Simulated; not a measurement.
**B₂H₅ (doublet): trial inputs and their diagnosis at distance B1–H4 along a hydrogen transfer = 1.286 Å**

1 input is run for B₂H₅ (doublet) as typed; the log has to tell whether the result can be used and what must change.

Computed with an electronic-structure code, Gaussian basis. Level: the settings change from run to run.

### Step 1. The geometry

The geometry derives from fragments relaxed apart (PBE0/def2-TZVP) and kept rigid, so it is no stationary point. A hydrogen atom is moved between rigid fragments.

7 atoms, charge 0, spin multiplicity 2.

Atoms are counted from 1 here; the program's logs count them from 0.

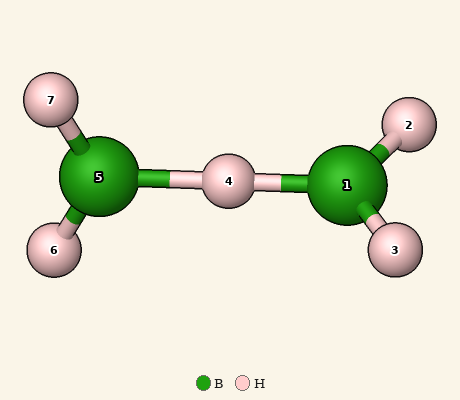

The structure; boron green, hydrogen pink; atoms are numbered from 1 in the order of the file.

### Step 2. Try 1

in.yaml

```yaml
crystal:
  periodic: [false, false, false]
  atoms:
    - {symbol: B, position_ang: [-1.335179, 0.000000, 0.000000]}
    - {symbol: H, position_ang: [-1.931913, 1.033571, 0.000000]}
    - {symbol: H, position_ang: [-1.931913, -1.033571, 0.000000]}
    - {symbol: H, position_ang: [-0.049179, 0.000000, 0.000000]}
    - {symbol: B, position_ang: [1.352821, 0.000000, 0.000000]}
    - {symbol: H, position_ang: [1.861894, 0.000000, 1.077008]}
    - {symbol: H, position_ang: [1.861894, 0.000000, -1.077008]}
basis:
  gaussian: {orbitals: cc-pVDZ}
correlation: {method: fic_mrcisd_q, electrons: all, active_space: {window: {electrons: 3, orbitals: 3}}}
accuracy: high
magnetization: {spin_polarized: true, initial_magnetization: 1}
```

Run with:

```console
> dft run in.yaml --threads 1 --pin off --events-out ev --progress --plain --max-ram 2393MiB
```

Standard output:

```text
Error: invalid value for `correlation.active_space`: it starts from restricted Hartree–Fock orbitals; set hamiltonian.xc: hf without magnetization.spin_polarized
```

Wall time 0.03 s (1 thread of Intel Xeon 6975P-C, shared host).

**Diagnosis.** The run was refused. An active space is asked on unrestricted orbitals. Cure: drop spin_polarized: true.

### Step 3. How the runs ended

```csv
try,level,ended,cause,time
1,"MRCISD+Q(3,3)/cc-pVDZ",refused,an active space is asked on unrestricted orbitals,0.03 s
```

1 refused.
